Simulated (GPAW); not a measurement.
# 1T-BiTeBr monolayer: work function by functional and basis

Wanted: work functions and dipole of 1T-BiTeBr monolayer, with the cost of each level. Where a layer proves gapped, the work function hangs on where the smearing puts the Fermi level, and the band edges take its place.

Method: GPAW, PAW setups; layer in a repeated cell with vacuum, relaxation of atoms and in-plane cell, in the first sound run; inputs show where later runs differ, in GPAW 26.7.0.

## (1) The structure

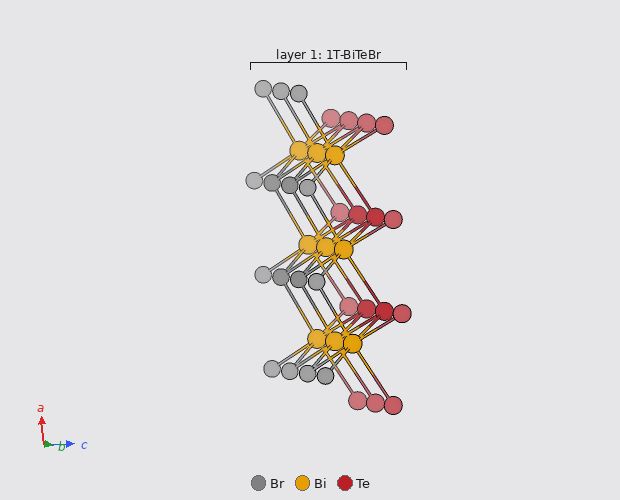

Start, viewed from the side, with the c axis across the page; bromine grey, bismuth orange, tellurium red. 2×2×1 cells are drawn. Some periodic images of atoms are drawn too.

The cell holds 3 atoms: 1 Br, 1 Bi and 1 Te. Its edges and angles: a = 4.296 Å, b = 4.296 Å, c = 21.111 Å, α = 90.0°, β = 90.0°, γ = 120.0°. Vacuum lies along c.

## (2) Relaxation

Forces are removed first; all later runs use this geometry.

Contents of run.py:

```python
import json
import numpy as np
from ase import Atoms
from ase.filters import FrechetCellFilter
from ase.optimize import BFGS
from gpaw import GPAW, PW

slab = Atoms(
    ['Br', 'Bi', 'Te'],
    positions=[
        [2.14825, 1.24029, 9.00000],
        [0.00000, 0.00000, 10.46413],
        [-0.00000, 2.48059, 12.11082]],
    cell=[[4.2965, 0.0, 0.0], [-2.14825, 3.72088, 0.0], [0.0, 0.0, 21.1108]],
    pbc=[True, True, True])

slab.calc = GPAW(mode=PW(600), xc='PBE', kpts={'size': (9, 9, 1), 'gamma': True},
                 occupations={'name': 'fermi-dirac', 'width': 0.05}, nbands='160%',
                 convergence={'density': 1e-05}, maxiter=200,
                 symmetry={'tolerance': 1e-3}, txt='slab.txt')
result = {}
# The in-plane cell is free; stress needs a cell that repeats along all three vectors
path = []
opt = BFGS(FrechetCellFilter(slab, mask=[1, 1, 0, 0, 0, 1]), maxstep=0.2)
opt.attach(lambda: path.append((slab.get_potential_energy(), slab.positions.tolist(), slab.get_forces().tolist())))
result['relaxed'] = bool(opt.run(fmax=0.02, steps=45))
result['path'] = path
result['cell'] = slab.cell.tolist()
print('in-plane lattice', slab.cell.cellpar().round(4)[[0, 1, 5]])
energy = slab.get_potential_energy()
fermi = slab.calc.get_fermi_level()
v = slab.calc.get_electrostatic_potential().mean((0, 1)) - fermi
n = slab.calc.get_pseudo_density().mean((0, 1))
L = slab.cell[2, 2]
z = np.arange(len(v)) * L / len(v)
low, high = slab.positions[:, 2].min(), slab.positions[:, 2].max()
below, above = np.interp([low - 6.8, high + 6.8], z, v)
slopes = [np.interp(x, z, np.gradient(v, z)) for x in (low - 6.8, high + 6.8)]
eps = np.array([[slab.calc.get_eigenvalues(k, s) for k in range(len(slab.calc.get_ibz_k_points()))]
                for s in range(slab.calc.get_number_of_spins())]) - fermi
top, bottom = eps[eps < 0].max(), eps[eps > 0].min()
dipole = slab.get_dipole_moment()[2]
print(f'energy {energy:.4f} eV, Fermi level {fermi:.4f} eV, dipole {dipole:.5f} e A')
print(f'potential 6.8 A off the faces, from the Fermi level: lower {below:.4f} eV, upper {above:.4f} eV')
print(f'slope of the potential there: lower {slopes[0]:.5f}, upper {slopes[1]:.5f} eV/A')
print(f'nearest levels on the mesh: {top:.4f} and {bottom:.4f} eV')
print('magnetic moment', round(slab.get_magnetic_moment(), 3))
result.update(energy=energy, fermi=fermi, dipole=dipole, below=below, above=above, slopes=slopes, edges=[top, bottom],
              z=z.tolist(), v=v.tolist(), n=n.tolist(), positions=slab.positions.tolist(),
              forces=slab.get_forces(apply_constraint=False).tolist(), moments=slab.get_magnetic_moments().tolist())
json.dump(result, open('result.json', 'w'))
```

Started as:

```console
$ OMP_NUM_THREADS=1 OPENBLAS_NUM_THREADS=1 python run.py
```

The log of the run:

```text
Step          Energy          fmax
BFGS:    0      -10.609237        1.689576
BFGS:    1      -10.713045        1.416391
BFGS:    2      -10.939138        0.426037
BFGS:    3      -10.949584        0.248750
BFGS:    4      -10.953119        0.228282
BFGS:    5      -10.958823        0.260818
BFGS:    6      -10.966675        0.232971
BFGS:    7      -10.973675        0.280200
BFGS:    8      -10.978623        0.287285
BFGS:    9      -10.981727        0.196796
BFGS:   10      -10.983525        0.114405
BFGS:   11      -10.984457        0.029764
BFGS:   12      -10.984623        0.006834
in-plane lattice [  4.3408   4.3408 120.    ]
energy -10.9846 eV, Fermi level -2.4360 eV, dipole 0.09517 e A
potential 6.8 A off the faces, from the Fermi level: lower 5.4164 eV, upper 5.2187 eV
slope of the potential there: lower 0.05020, upper 0.05012 eV/A
nearest levels on the mesh: -0.8527 and 0.7403 eV
magnetic moment 0.0
```

Elapsed: 5.9 min, on 1 thread of AMD EPYC 9R14 (Zen 4), shared host; peak memory 0.49 GiB.

Numbers from this step:

| Item | Value |
| --- | --- |
| dipole along the normal | 0.09517 e·Å |
| levels nearest the Fermi level on the mesh | -0.8527, 0.7403 eV from the Fermi level |

The electrostatic potential energy of an electron (without an applied field's), less the Fermi level, planar mean by z:

```
z (Å)  electrostatic potential energy of an electron (without an applied field's), less the Fermi level, planar mean (eV)
    0                                                                                                                5.32
    2                                                                                                                5.42
    4                                                                                                                5.52
    6                                                                                                                5.61
    8                                                                                                                2.32
   10                                                                                                               -5.20
   12                                                                                                               -9.56
   14                                                                                                                4.59
   16                                                                                                                5.06
   18                                                                                                                5.16
   20                                                                                                                5.26
```

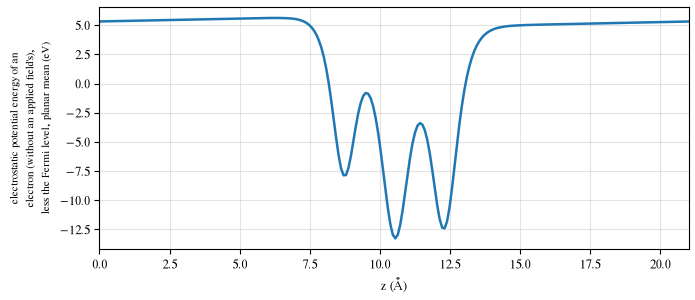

Electrostatic potential energy of an electron (without an applied field's), less the Fermi level, planar mean against z.

Pseudo valence density, planar mean against z:

```
z (Å)  pseudo valence density, planar mean (e/Å³)
    4                                           0
    6                                      3.5e-4
    8                                       0.158
   10                                       0.325
   12                                       0.190
   14                                      0.0168
   16                                      5.8e-5
```

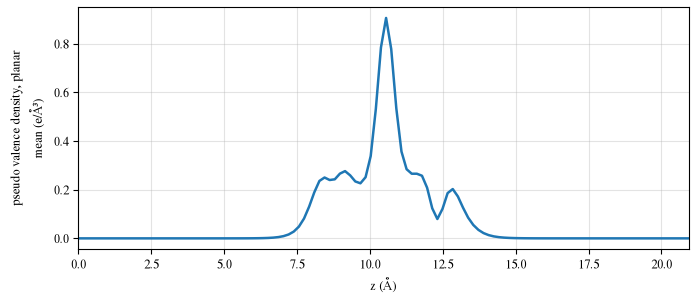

Pseudo valence density, planar mean against z.

The relaxation lowered the energy of the cell by 0.375 eV (energies extrapolated to zero smearing; the optimiser's log prints free energies). The largest force left on a free atom is 0.0068 eV/Å.

## (3) Plane waves, PBE

With the geometry fixed, the planar mean of the potential gives the vacuum level on each side.

This step: GPAW, PAW setups; slab in vacuum (GPAW 26.7.0).

The cell differs from the one that the last finished run ended in (c 21.111 → 21.568 Å).

run.py, as its differences from that of step 2:

```diff
@@ -3,4 +3,2 @@
 from ase import Atoms
-from ase.filters import FrechetCellFilter
-from ase.optimize import BFGS
 from gpaw import GPAW, PW
@@ -10,21 +8,14 @@
     positions=[
-        [2.14825, 1.24029, 9.00000],
-        [0.00000, 0.00000, 10.46413],
-        [-0.00000, 2.48059, 12.11082]],
-    cell=[[4.2965, 0.0, 0.0], [-2.14825, 3.72088, 0.0], [0.0, 0.0, 21.1108]],
-    pbc=[True, True, True])
+        [2.17039, 1.25307, 9.00000],
+        [0.00000, 0.00000, 10.81917],
+        [0.00000, 2.50616, 12.56767]],
+    cell=[[4.34079, 0.0, 0.0], [-2.17039, 3.75923, 0.0], [0.0, 0.0, 21.5677]],
+    pbc=[True, True, False])
 
-slab.calc = GPAW(mode=PW(600), xc='PBE', kpts={'size': (9, 9, 1), 'gamma': True},
+slab.calc = GPAW(mode=PW(400), xc='PBE', kpts={'size': (9, 9, 1), 'gamma': True},
                  occupations={'name': 'fermi-dirac', 'width': 0.05}, nbands='160%',
                  convergence={'density': 1e-05}, maxiter=200,
+                 poissonsolver={'dipolelayer': 'xy'},
                  symmetry={'tolerance': 1e-3}, txt='slab.txt')
 result = {}
-# The in-plane cell is free; stress needs a cell that repeats along all three vectors
-path = []
-opt = BFGS(FrechetCellFilter(slab, mask=[1, 1, 0, 0, 0, 1]), maxstep=0.2)
-opt.attach(lambda: path.append((slab.get_potential_energy(), slab.positions.tolist(), slab.get_forces().tolist())))
-result['relaxed'] = bool(opt.run(fmax=0.02, steps=45))
-result['path'] = path
-result['cell'] = slab.cell.tolist()
-print('in-plane lattice', slab.cell.cellpar().round(4)[[0, 1, 5]])
 energy = slab.get_potential_energy()
```

The log of the run:

```text
energy -10.9267 eV, Fermi level -2.5053 eV, dipole 0.07020 e A
potential 6.8 A off the faces, from the Fermi level: lower 5.7195 eV, upper 4.9385 eV
slope of the potential there: lower 0.00001, upper -0.00001 eV/A
nearest levels on the mesh: -0.8543 and 0.7418 eV
magnetic moment 0.0
```

Run time: 21 s. Hardware: 1 thread; peak memory 0.24 GiB.

This step gave:

```yaml
dipole_along_the_normal: 0.07020 e·Å
levels_nearest_the_fermi_level_on_the_mesh: -0.8543, 0.7418 eV from the Fermi level
upper_work_function: 4.938 eV
lower_work_function: 5.719 eV
upper_ionisation_energy: 5.793 eV
```

The electrostatic potential energy of an electron (without an applied field's), less the Fermi level, planar mean by z:

```
z (Å)  electrostatic potential energy of an electron (without an applied field's), less the Fermi level, planar mean (eV)
    0                                                                                                                5.33
    2                                                                                                                5.72
    4                                                                                                                5.72
    6                                                                                                                5.72
    8                                                                                                                4.24
   10                                                                                                               -1.67
   12                                                                                                               -5.26
   14                                                                                                                4.12
   16                                                                                                                4.94
   18                                                                                                                4.94
   20                                                                                                                4.94
```

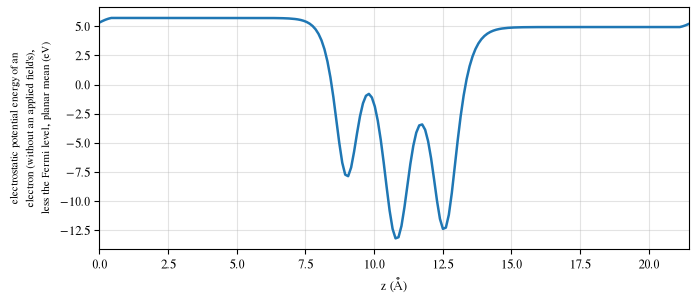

Electrostatic potential energy of an electron (without an applied field's), less the Fermi level, planar mean, plotted against z.

The pseudo valence density, planar mean by z:

```
z (Å)  pseudo valence density, planar mean (e/Å³)
    4                                           0
    6                                      1.5e-4
    8                                      0.0798
   10                                       0.237
   12                                       0.258
   14                                      0.0349
   16                                      1.3e-4
   18                                           0
```

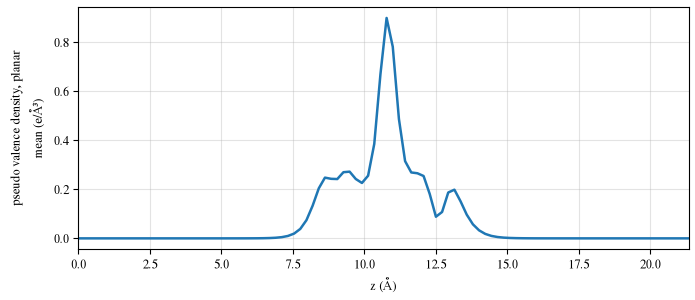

Pseudo valence density, planar mean, plotted against z.

The layer is gapped, so the Fermi level lies somewhere inside the gap, set by smearing and numerics, and these work functions are no property of the material; the band edges below the vacuum level are. The potential is flat to 1.5e-5 eV/Å where it is read, so the vacuum is wide enough.

## (4) Self-consistent run: xc = "RPBE"

The same geometry under RPBE, to see how far the functional moves the levels against the vacuum.

run.py, as its differences from that of step 3:

```diff
@@ -14,3 +14,3 @@
 
-slab.calc = GPAW(mode=PW(400), xc='PBE', kpts={'size': (9, 9, 1), 'gamma': True},
+slab.calc = GPAW(mode=PW(400), xc='RPBE', kpts={'size': (9, 9, 1), 'gamma': True},
                  occupations={'name': 'fermi-dirac', 'width': 0.05}, nbands='160%',
```

The log of the run:

```text
energy -10.1124 eV, Fermi level -2.3821 eV, dipole 0.07047 e A
potential 6.8 A off the faces, from the Fermi level: lower 5.6050 eV, upper 4.8211 eV
slope of the potential there: lower 0.00001, upper -0.00001 eV/A
nearest levels on the mesh: -0.8909 and 0.7790 eV
magnetic moment 0.0
```

Elapsed: 21 s, on 1 thread; peak memory 0.24 GiB.

This step gave:

```
dipole along the normal                    : 0.07047 e·Å
levels nearest the Fermi level on the mesh : -0.8909, 0.7790 eV from the Fermi level
upper work function                        : 4.821 eV
lower work function                        : 5.605 eV
upper ionisation energy                    : 5.712 eV
```

The electrostatic potential energy of an electron (without an applied field's), less the Fermi level, planar mean by z:

```
z (Å)  electrostatic potential energy of an electron (without an applied field's), less the Fermi level, planar mean (eV)
    0                                                                                                                5.21
    2                                                                                                                5.60
    4                                                                                                                5.61
    6                                                                                                                5.60
    8                                                                                                                4.12
   10                                                                                                               -1.83
   12                                                                                                               -5.40
   14                                                                                                                4.00
   16                                                                                                                4.82
   18                                                                                                                4.82
   20                                                                                                                4.82
```

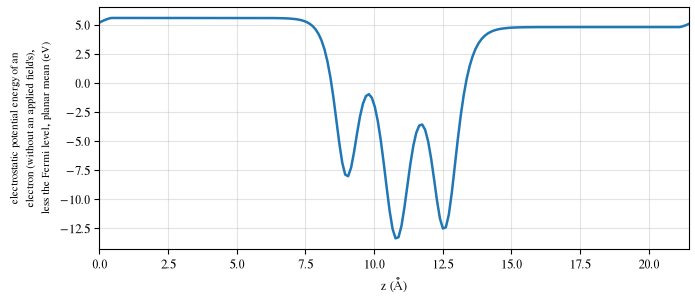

Electrostatic potential energy of an electron (without an applied field's), less the Fermi level, planar mean, plotted against z.

Table of pseudo valence density, planar mean by z:

```
z (Å)  pseudo valence density, planar mean (e/Å³)
    4                                           0
    6                                      1.6e-4
    8                                      0.0799
   10                                       0.237
   12                                       0.258
   14                                      0.0349
   16                                      1.4e-4
   18                                           0
```

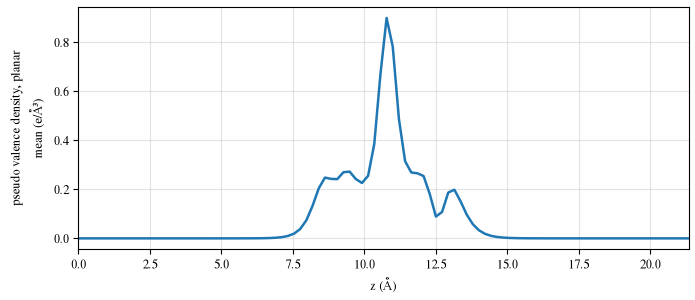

Pseudo valence density, planar mean against z.

Force by atom:

```
atom  x (eV/Å)  y (eV/Å)  z (eV/Å)   size
 Br1     0.000     0.000    -0.161  0.161
 Bi2     0.000     0.000    -0.004  0.004
 Te3     0.000     0.000     0.165  0.165
```

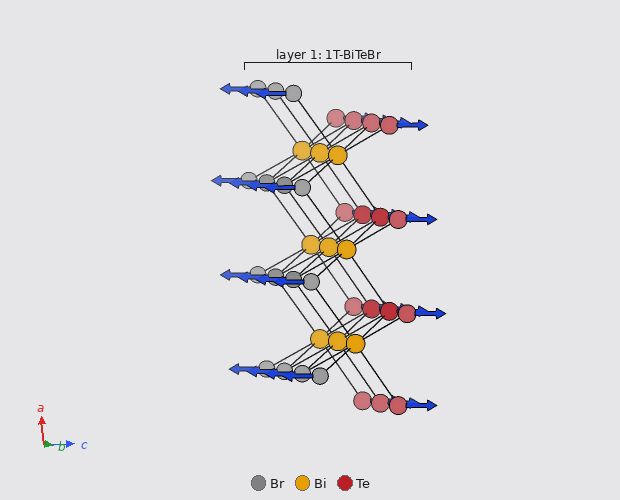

Force as arrows, the longest 0.165 eV/Å. 2×2×1 cells are drawn. Some periodic images of atoms are drawn too.

The highest filled level lies 0.891 eV under the Fermi level, so the ionisation energy from the upper face is 4.821 + 0.891 = 5.712 eV, against 5.793 eV in the base run.

## (5) OptPBE vdW: xc = "optPBE-vdW"

The same geometry under optPBE-vdW, to see how far the functional moves the levels against the vacuum (the van der Waals functionals take revPBE setups).

run.py, as its differences from that of step 4:

```diff
@@ -14,3 +14,3 @@
 
-slab.calc = GPAW(mode=PW(400), xc='RPBE', kpts={'size': (9, 9, 1), 'gamma': True},
+slab.calc = GPAW(mode=PW(400), xc='optPBE-vdW', kpts={'size': (9, 9, 1), 'gamma': True},
                  occupations={'name': 'fermi-dirac', 'width': 0.05}, nbands='160%',
```

The log of the run:

```text
energy -53.2182 eV, Fermi level -2.6369 eV, dipole 0.07025 e A
potential 6.8 A off the faces, from the Fermi level: lower 5.9029 eV, upper 5.1214 eV
slope of the potential there: lower 0.00001, upper -0.00001 eV/A
nearest levels on the mesh: -0.8650 and 0.7543 eV
magnetic moment 0.0
```

The job ended after 31 s (1 thread; peak memory 0.47 GiB).

This step gave:

```yaml
dipole_along_the_normal: 0.07025 e·Å
levels_nearest_the_fermi_level_on_the_mesh: -0.8650, 0.7543 eV from the Fermi level
upper_work_function: 5.121 eV
lower_work_function: 5.903 eV
upper_ionisation_energy: 5.986 eV
```

The highest filled level lies 0.865 eV under the Fermi level, so the ionisation energy from the upper face is 5.121 + 0.865 = 5.986 eV, against 5.793 eV in the base run.

[end of part 1 of 2]

[Logs are printed without paths, hosts, clocks, repeated set-up lines and the standing remarks that a program may print on its own settings, such as how far it seeks lower states.]

[Hosts, paths, dates, database ids (printed as entryN), source tags and the programs' standing remarks are cut or masked in the printed files.]
